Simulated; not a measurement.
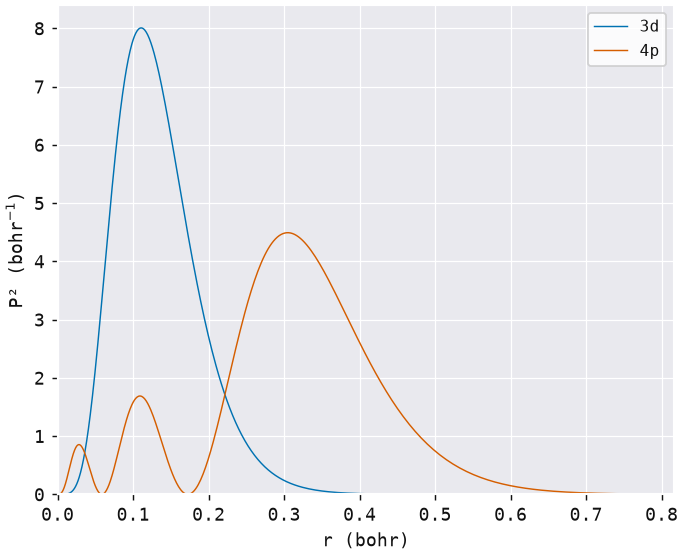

The Pu⁴⁴⁺ ion; electrons: [Kr] 4d10 4f4. Computed with the in-house radial solver: scalar-relativistic Kohn-Sham, PBE, spin-unpolarised, spherical densities, point nucleus.

The plot shows the radial probability densities P² of 4p and 3d.

### What does the plot show?

3d: outer maximum at 0.111 bohr, ⟨r⟩ = 0.134 bohr, 0 nodes, eigenvalue −5678 eV; 4p: outer maximum at 0.305 bohr, ⟨r⟩ = 0.314 bohr, 2 nodes, eigenvalue −2833 eV.

Time and hardware: the run behind this needed 0.15 s of wall time on one thread (processor not recorded).
